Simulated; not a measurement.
Redistribution: C4H9Br + C3H8S → C4H10S + C3H7Br

Species: C4H9Br (2-bromo-2-methylpropane) `CC(C)(C)Br`, singlet; C3H8S (1-propanethiol) `CCCS`, singlet; C4H10S (2-methyl-2-propanethiol) `CC(C)(C)S`, singlet; C3H7Br (1-bromopropane) `CCCBr`, singlet. The partners trade Br for SH; both sit on C, so the bond types are kept.

Shapes, held fixed at every level: PBE0-D4/def2-TZVP. Flexible molecules stand in one conformer, not always the lowest. Programs: an electronic-structure code. Electronic energies: no zero-point or thermal term.

| level | kind | ΔE (kJ/mol) | less CCSD(T)/def2-TZVPP |
| --- | --- | --- | --- |
| HF/def2-TZVPP | Hartree–Fock | +6.4 | +1.2 |
| B3LYP-D4/def2-TZVPP | global hybrid | +6.2 | +1.0 |
| PBE0-D4/def2-TZVPP | global hybrid | +5.7 | +0.5 |
| wB97M-V/def2-TZVPP | range-separated hybrid | +5.5 | +0.3 |
| B2PLYP/def2-TZVPP | double hybrid | +6.1 | +0.9 |
| MP2/def2-TZVPP | perturbation theory | +5.0 | -0.2 |
| CCSD(T)/def2-TZVPP | coupled cluster or CI | +5.2 | 0.0 |

The highest level, CCSD(T)/def2-TZVPP, gives ΔE = +5.2 kJ/mol; the levels span +5.0 to +6.4. The column of differences is taken from that level and isn't an error. No measured value is set beside it here. Relativity is left out for Br unless named. Correlated rows may include outer-core shells of Br, which these sets cover unevenly.

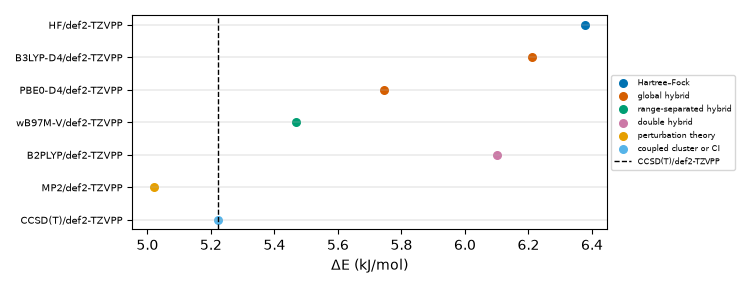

The values of the table, level by level.

Timing: 24 timed runs behind this (inputs of 11 to 15 atoms) took 2.4 s to 5.2 min of wall time each (median 7.8 s), on 1 to 4 threads of various AMD EPYC, Arm Neoverse and Intel Xeon processors, plus one NVIDIA H100 GPU for 6 of the runs. The hosts and some GPUs were shared, so the times are rough. The program was a development build.
